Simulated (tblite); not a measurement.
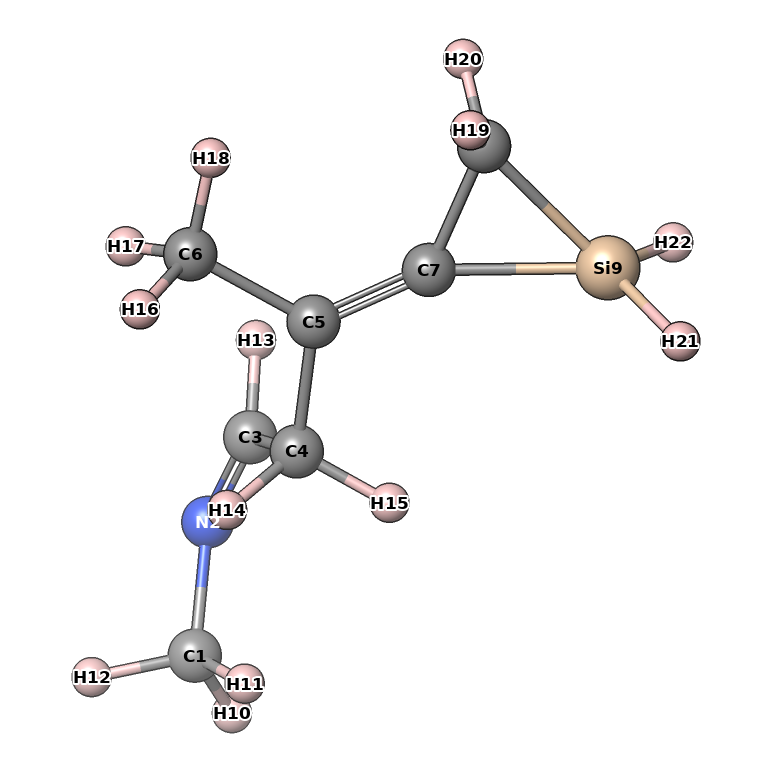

C3 lies behind C4. The molecule seen a little off the C4–C3 bond, C4 in front. Distant atoms are faded towards the background colour. Computed geometry: GFN2-xTB optimisation. A GFN2-xTB frequency run at this geometry shows a minimum.

### What is the torsion angle C5–C4–C3–N2? The sign is positive where the front bond must turn clockwise to cover the back bond.

−168°, antiperiplanar (anti).

Cost: the GFN2-xTB harmonic vibrations run behind this (22 atoms in its input) needed 1.7 s of wall time on one thread of Arm Neoverse N1, with a peak memory of 0.18 GiB. The host was shared, so the time is rough.
